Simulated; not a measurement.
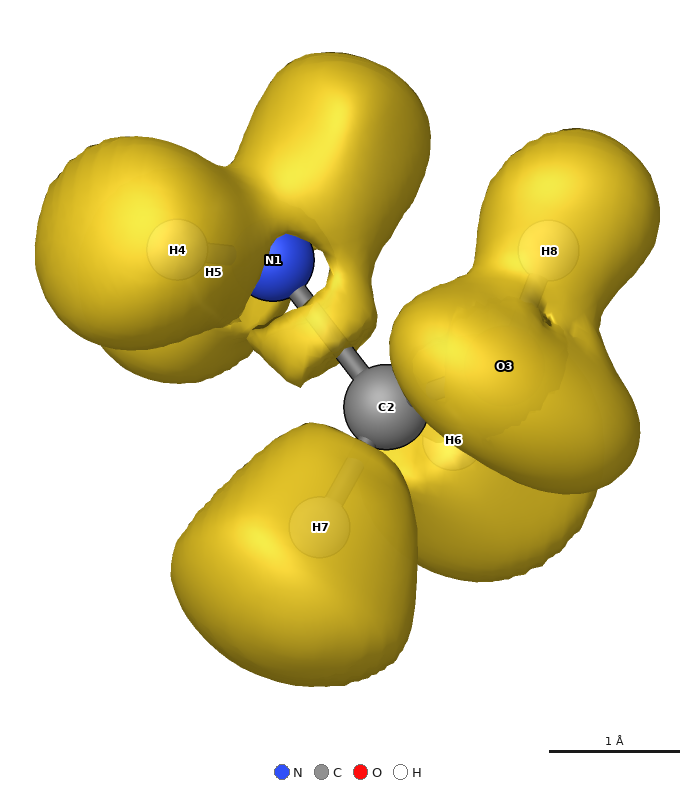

*CH₅NO (SMILES NCO). Isosurface of the electron localisation function at 0.75 (yellow), seen at a tilt. Core shells and regions of very low density are left out.*

Computed with RKS BLYP-D4/def2-SVP.

```xyz
8

N    -0.5776   -0.1752   -0.7862
C     0.2982    0.3084    0.2774
O     0.6535   -0.7516    1.1479
H    -0.0427   -0.6768   -1.5082
H    -1.0730    0.5979   -1.2484
H    -0.2530    1.1312    0.8009
H     1.2729    0.7342   -0.0646
H    -0.1862   -1.2253    1.3254
```

Where are the electrons localised?

The surface consists of two regions around hydrogen nuclei, one joined region spread over several atoms (H, N), in which their bonds and any lone pairs are merged and one joined region spread over several atoms (H, O), in which their bonds and any lone pairs are merged.

Values along some short contacts:
C–O (1.42 Å): the ELF peaks at about 0.90 between the atoms; a shared but strongly polarised pair. C–N (1.46 Å): the ELF peaks at about 0.95 between the atoms, as expected for a shared electron pair.

The BLYP-D4/def2-SVP relaxation behind this (8 atoms in its input) took 15 s of wall time on one thread of Arm Neoverse V1. Launch command: `dft run input.yaml --threads 1 --pin off --max-ram 2048MiB --backend cpu --events-out ev --progress --plain --runs-dir out`. The host was shared, so the time is rough. The program was a development build.
